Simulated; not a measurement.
## Run report: Ni, single-point calculation

System: Ni (Fm-3m, 3 atoms in the cell).
Method: DFT, PBE, all-electron LAPW, spin-polarised.

Figures and captions count atoms from 1; the log counts them from 0 in places.

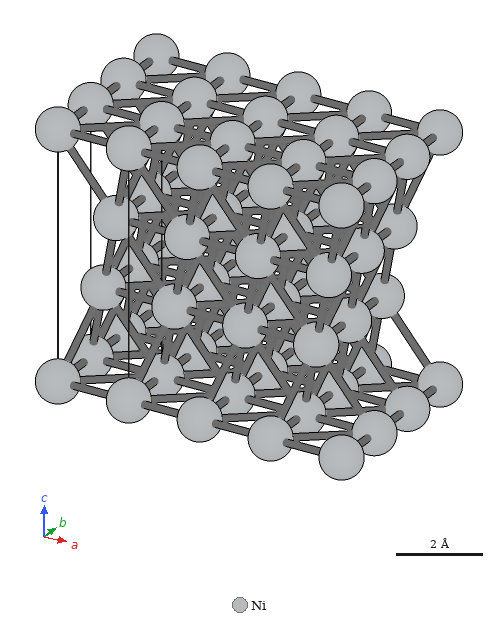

The input geometry (ball-and-stick view of the cell of the calculation, repeated 4 × 3 × 1, seen slightly off an axis). Near neighbours in the crystal (not all of them lie inside the picture): Ni has 12 Ni at 2.49 Å.

**Input**
```yaml
crystal:
  lattice:
    - [0.0, 1.7593077733, -1.7593077733]
    - [-1.7593077733, 0.0, 1.7593077733]
    - [3.5186155466, 3.5186155466, 3.5186155466]
  atoms:
    - { symbol: Ni, position: [0.0, 0.0, 0.0], spin: 1.0 }
    - { symbol: Ni, position: [0.333333333, 0.666666667, 0.333333333], spin: 1.0 }
    - { symbol: Ni, position: [0.666666667, 0.333333333, 0.666666667], spin: 1.0 }
magnetization:
  spin_polarized: true
kpoints:
  mp_grid: { grid: [19, 19, 7] }
scf:
  occupations: { method: fermi_dirac, width: 0.05 }
  algorithm: density_mixing
hamiltonian:
  xc: pbe
  pseudopotentials: { kind: all_electron, lapw: { basis_error: 0.001 } }
output:
  forces: true
  stress: true
  eigenvalues: true
```

Run on 3 threads of Arm Neoverse V1, 24 GiB of memory available, shared host.

Command:
```bash
dft run input.yaml --threads 3 --pin off --max-ram 9216MiB --backend cpu --events-out ev --progress --plain --runs-dir out
```

**Output**
```
LAPW: plane waves up to 9.027 Å⁻¹, error target 1.0e-3 eV per atom; small_component_spin mean_spin; Ni in spheres of 1.244 Å, 18 of its electrons in bands, Dirac shells [] (how accurate: hamiltonian.pseudopotentials.lapw.basis_error, Limitations)
Engine: dft, aarch64-unknown-linux-gnu
Pseudopotentials: kind: all_electron
Pseudopotential: Ni, LAPW, valence charge 18, lapw/all_electron/scalar/gaussian/Ni, Koelling and Harmon's equation, gaussian nucleus
Functional definition: PBE
  parameter kappa = 0.804
  parameter beta = 0.06672455060314922
  exchange = pbe_x(kappa = kappa, mu = beta*pi^2/3)
  correlation = pbe_c(beta = beta)
Crystal: 3 atoms, lattice volume = 32.672 Å³
Basis set: ecut = 310.46318761643073 eV, 425 PW (Γ), exchange–correlation at level 2
Bands: 35, of which v1, the nominal top of the filled ones, is band 27 counted from 1 (26 counted from 0)
Symmetry: 36 space group operations
Space group: Fm-3m (ITA 225), of the structure as read, at distance tolerance 3.2e-5 Å
Magnetic group: BNS 225.116 (UNI 1618), of the structure as read, at distance tolerance 3.2e-5 Å
k-points: 250 of 2527
Non-local potential: Ni, projectors of the file, none
Initial density: superposition of atomic densities (chi_scale 0.1, normalization cell)
Starting moments: Σ|m| = 3 μB on 3 of 3 sites
Initial wavefunctions: plane waves of lowest kinetic energy (no species holds an atomic orbital)
Functional: x = pbe(κ = 0.804, μ = 0.2195149727645171), c = pbe(β = 0.06672455060314922)
iter 1 solved again at ethr=9.86e-6 eV; its pass at ethr=1.00e-1 eV (dr2=5.33e-3 eV) is discarded
SCF iter   1: F=—  HF=-124148.547329 eV  |F-HF|=—  |Δ(HF+E_count)|=         —  Δρ=1.61e-2 (↑1.54e-2 ↓1.61e-2)  dr2=5.26e-3  dr2_m=7.29e-2  M=2.026 μB ∫|m|=2.173 μB  β_m=0.30  ethr=9.86e-6  ⟨swp⟩=3.6  Hψ=140036  notcnv=0
Mixer restart at iter 1: flushing history
preconditioner: auto → Kerker (q_TF=auto, 2.967 Å⁻¹)  [metal: Δε(μ)=0.001 eV  Ē_g=10.569 eV  σ=0.050 eV  W_gap=0.01  n_scr=10 (ndim 8)  ℏωp=35.6 eV  f_vac=0.000  D(μ)=5.46/eV (n_scr^D=94)]
spin=Collinear: Kerker preconditioning applied to the charge; magnetization (m = ρ↑ − ρ↓) channel mixes plain (no charge-response kernel on spin).
SCF iter   2: F=—  HF=-124148.566949 eV  |F-HF|=—  |Δ(HF+E_count)|=   1.96e-2  Δρ=1.15e-2 (↑1.12e-2 ↓1.15e-2)  dr2=2.86e-3  dr2_m=3.78e-2  M=2.004 μB ∫|m|=2.179 μB  β_m=0.64  ethr=9.75e-6  ⟨swp⟩=2.0  Hψ=48804  notcnv=0
SCF iter   3: F=—  HF=-124148.634891 eV  |F-HF|=—  |Δ(HF+E_count)|=   6.79e-2  Δρ=2.81e-3 (↑2.16e-3 ↓2.81e-3)  dr2=2.53e-3  dr2_m=8.22e-4  M=1.909 μB ∫|m|=2.165 μB  β_m=0.47  ethr=5.29e-6  ⟨swp⟩=3.0  Hψ=59514  notcnv=0  defer=1
iter 4 solved again at ethr=3.40e-7 eV; its pass at ethr=4.68e-6 eV (dr2=1.84e-4 eV) is discarded
SCF iter   4: F=—  HF=-124148.596612 eV  |F-HF|=—  |Δ(HF+E_count)|=   3.83e-2  Δρ=5.56e-4 (↑4.62e-4 ↓5.56e-4)  dr2=1.84e-4  dr2_m=1.98e-5  M=1.930 μB ∫|m|=2.194 μB  β_m=0.73  ethr=3.40e-7  ⟨swp⟩=2.0  Hψ=90137  notcnv=0
SCF iter   5: F=—  HF=-124148.597614 eV  |F-HF|=—  |Δ(HF+E_count)|=         —  Δρ=2.96e-4 (↑2.70e-4 ↓2.96e-4)  dr2=6.55e-5  dr2_m=4.59e-6  M=1.932 μB ∫|m|=2.204 μB  β_m=0.87  ethr=3.40e-7  ⟨swp⟩=2.0  Hψ=48797  notcnv=0
the basis was enlarged: its passes take 1.5 MiB over the memory plan, 3 of 3 planned eigensolver slots
SCF iter   6: F=—  HF=-124148.597928 eV  |F-HF|=—  |Δ(HF+E_count)|=   3.14e-4  Δρ=3.79e-5 (↑3.26e-5 ↓3.79e-5)  dr2=1.14e-6  dr2_m=3.72e-8  M=1.936 μB ∫|m|=2.216 μB  β_m=0.85  ethr=1.21e-7  ⟨swp⟩=2.9  Hψ=49668  notcnv=0
SCF iter   7: F=—  HF=-124148.597921 eV  |F-HF|=—  |Δ(HF+E_count)|=   7.45e-6  Δρ=1.13e-5 (↑8.99e-6 ↓1.13e-5)  dr2=6.51e-8  dr2_m=9.12e-9  M=1.937 μB ∫|m|=2.217 μB  β_m=0.93  ethr=2.12e-9  ⟨swp⟩=3.0  Hψ=51275  notcnv=0
SCF iter   8: F=—  HF=-124148.597923 eV  |F-HF|=—  |Δ(HF+E_count)|=   2.61e-6  Δρ=6.05e-6 (↑6.05e-6 ↓5.69e-6)  dr2=3.93e-8  dr2_m=3.41e-10  M=1.937 μB ∫|m|=2.217 μB  β_m=0.96  ethr=1.21e-10  ⟨swp⟩=3.0  Hψ=53540  notcnv=0
SCF iter   9: F=-124148.597924 eV  HF=-124148.597923 eV  |F-HF|=4.22e-10  |Δ(HF+E_count)|=   1.92e-8  Δρ=1.18e-6 (↑1.18e-6 ↓1.09e-6)  dr2=1.56e-9  dr2_m=5.82e-12  M=1.937 μB ∫|m|=2.217 μB  ethr=7.27e-11  ⟨swp⟩=2.0  Hψ=48794  notcnv=0
SCF 1 converged in 9 iterations: F = -124148.597924 eV  dr2 = 1.56e-9
```

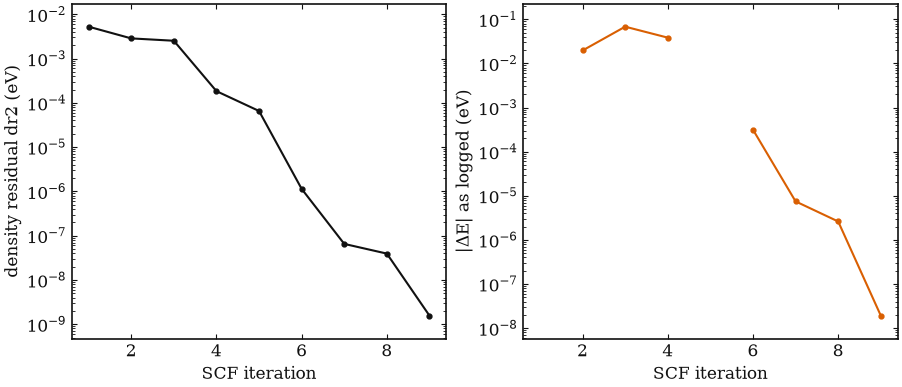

Convergence of the self-consistent field: density residual dr2 and size of the energy change against the SCF iteration. The residual falls at every step.

```
SCF converged after 9 iterations
Magnetization: 1.9366 μB (27.9683 up, 26.0317 down)
Absolute magnetization: 2.2167 μB (∫|ρ↑−ρ↓|)
Spin contamination: 0.0224 ħ² per cell (⟨S²⟩ above its minimum at these occupations)
Per-site moments (μB) at R_I (Å): [(0.6705838698719226, 1.244018438157309), (0.6705838698719226, 1.244018438157309), (0.6705838698719226, 1.244018438157309)]
Free energy (F): -124148.597924 eV
Harris-Foulkes:  -124148.597923 eV  (|F-HF|=4.22e-10)
Internal energy: -124148.555445 eV  (E = F + TS)
E sigma→0 (E₀):  -124148.576684 eV
Entropy (-TS):   -0.042479 eV (-14.160 meV/atom)
Fermi energy:    18.293253 eV
--- Per-component energies (eV) ---
  E_band       = -847.420275
  E_kinetic    = 126136.636189
  E_xc         = -5192.410071
  E_electrostatic = -245092.781563  (all electrons and nuclei)
  E_smearing   = -0.042479  (= −TS)
  E_closure    = 0.000000  (closes the sum)
  E_atoms      = -124127.267711  (free atoms, spherical and without spin; not in F)
  Σ components = -124148.597924   (vs F -124148.597924, Δ=0.00e0)
  Basis errors (estimates in eV, not in F): energy 2.2e-4 per atom: plane waves 1.7e-4 (1.2e-4 summed), levels above the bands 2.2e-96, relativity 6.1e-9, radial functions 4.9e-5, core shells 1.1e-9; eigenvalues (radial functions only) 2.1e-6; not estimated: angular momenta, meshes, grids; target (lapw.basis_error) 1.0e-3; muffin-tin radii Ni 1.244 Å
--- Forces (eV/Å), atoms counted from 1 ---
  atom   1  Ni     0.00000000     0.00000000    -0.00000000
  atom   2  Ni     0.00000000     0.00000000     0.00000000
  atom   3  Ni     0.00000000     0.00000000     0.00000000
  max |Σ_I F_I| component: 1.94e-27 eV/Å
--- Stress (GPa, compression-positive) ---
        0.087842      -0.035427      -0.035427
       -0.035427       0.087842      -0.035427
       -0.035427      -0.035427       0.087842
  P = ⅓ Tr σ = 0.0878 GPa (0.878 kbar)
--- Band table (eV; the first three rows and the last of 500) ---
  k-point 0 ↑: bands = ["-85.4015", "-85.3765", "-85.3765", "-45.8189", "-45.8189", "-45.6816", "-45.6816", "-45.6816", "-45.6816", "-45.6580", "-45.6580", "-45.6556", "9.1713", "12.6114", "12.6114", "15.8050", "15.8050", "15.8139", "15.8141", "15.8141", "15.9704", "15.9704", "15.9704", "15.9704", "17.0108", "17.0108", "17.3287", "17.3287", "17.3287", "17.3287", "28.6794", "28.6794", "41.0985", "41.0985", "41.7511"]
  k-point 1 ↑: bands = ["-85.4008", "-85.3811", "-85.3726", "-45.8440", "-45.7888", "-45.6852", "-45.6852", "-45.6772", "-45.6772", "-45.6605", "-45.6587", "-45.6587", "9.2601", "11.9535", "13.0616", "15.5388", "15.7905", "15.8342", "15.8342", "15.9128", "15.9128", "16.0227", "16.0227", "16.3752", "17.0021", "17.0021", "17.1738", "17.1738", "17.4782", "17.4782", "26.7075", "30.8519", "40.7204", "41.4868", "41.5373"]
  k-point 2 ↑: bands = ["-85.3986", "-85.3861", "-85.3698", "-45.8621", "-45.7566", "-45.6879", "-45.6879", "-45.6746", "-45.6725", "-45.6725", "-45.6607", "-45.6607", "9.5240", "11.2200", "13.2876", "15.4858", "15.7253", "15.8663", "15.8663", "15.8893", "15.8893", "16.0470", "16.0470", "16.9810", "16.9810", "17.0475", "17.0475", "17.1559", "17.5945", "17.5945", "25.0594", "33.1634", "40.2101", "40.4465", "41.9783"]
  k-point 249 ↓: bands = ["-84.4972", "-84.4969", "-84.4954", "-44.9944", "-44.9928", "-44.9814", "-44.9453", "-44.9288", "-44.9281", "-44.8851", "-44.8768", "-44.8754", "15.0586", "15.0790", "15.1102", "15.2756", "15.3143", "15.4315", "15.9860", "16.0739", "16.1503", "17.3500", "17.3693", "17.4696", "18.3885", "18.4270", "18.4918", "22.6564", "22.9415", "24.0415", "25.0834", "25.3101", "25.4281", "30.4298", "31.8252"]
```

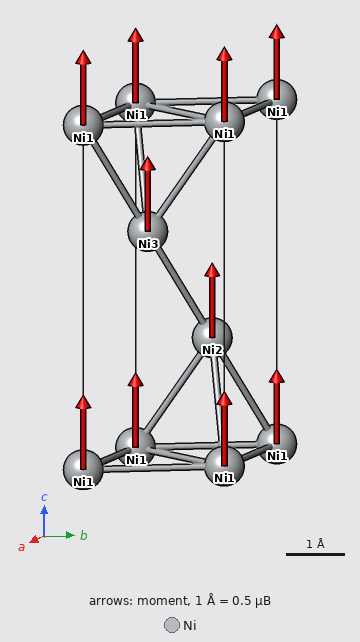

Magnetic moments of the sites as red arrows (ball-and-stick view of the cell of the calculation, seen slightly off an axis; atoms are numbered from 1 in the order of the input); small moments hardly show. The run is collinear, so the axis drawn is arbitrary. Site moments: all 3 Ni atoms (0.67 μB). They are counted near the atoms and needn't add up to the moment of the cell.

**Key numbers**

| quantity | value |
| --- | --- |
| outcome | converged |
| space group (tolerance 0.01 Å) | Fm-3m (225) |
| electrons in bands (core shells apart) | 54 |
| free energy | −124148.5979 eV |
| Fermi energy | 18.293 eV |
| net moment of the cell | 1.94 μB |
| integrated absolute moment | 2.22 μB |
| pressure | 0.09 GPa |
| largest force (length of the vector) | under 0.001 eV/Å |
| wall time | 1.7 min (CPU time 5 min) |
| peak memory | 1.7 GiB |

Settings chosen away from the usual ones: scf.algorithm = "density_mixing".
